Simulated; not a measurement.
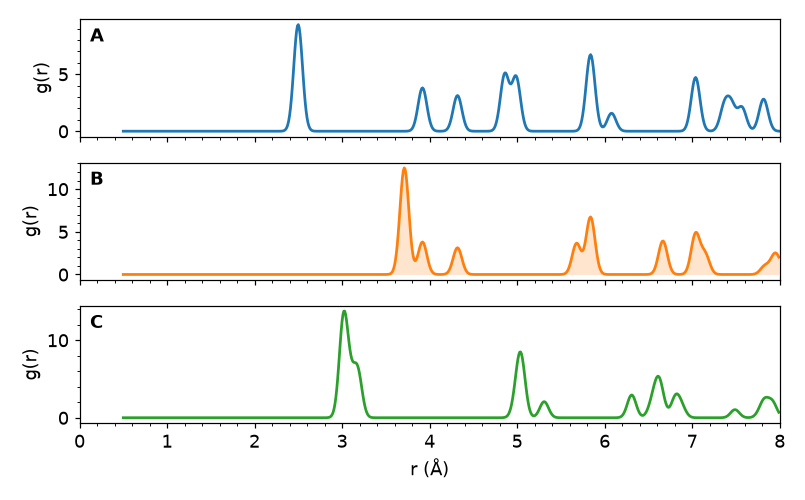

Partial pair correlation functions g(r) computed from the static structure of CmSi, each distance broadened by a Gaussian of σ = 0.05 Å. It is based on the geometry relaxed at fixed volume with DFT PBE+U, scalar-relativistic, plane waves, PAW; the starting structure was generated, so it need not be a known form of this composition.

```
CELL_PARAMETERS angstrom
4.31624 0.00000 0.00000
0.00000 10.88172 0.00000
0.00000 0.00000 3.91739
ATOMIC_POSITIONS crystal
Cm 0.00000 0.14404 0.75000
Cm 0.50000 0.35596 0.25000
Si 0.00000 0.42898 0.75000
Si 0.50000 0.07102 0.25000
Cm 0.50000 0.64404 0.75000
Cm 0.00000 0.85596 0.25000
Si 0.50000 0.92898 0.75000
Si 0.00000 0.57102 0.25000
```

### The panels are unlabelled. Name the pair for each.

panel A is Si–Si (first distance 2.50 Å); panel B is Cm–Cm (first distance 3.70–3.72 Å); panel C is Cm–Si (first distance 3.02 Å).

### Tabulate the first and second shells, merging distances less than 0.12 Å apart and averaging over sites.

| pair | first shell (Å) | neighbours in it | second shell (Å) | neighbours in the second |
| --- | --- | --- | --- | --- |
| Si–Si | 2.50 | 2 Si per Si | 3.92 | 2 |
| Cm–Cm | 3.70–3.72 | 6 Cm per Cm | 3.92 | 2 |
| Cm–Si | 3.02–3.18 | 7 Si per Cm | 5.00–5.05 | 8 |

The PBE+U fixed-volume relaxation behind this (4 atoms in its input) needed 1.7 min of wall time on 4 threads (processor not recorded). The program was a development build.
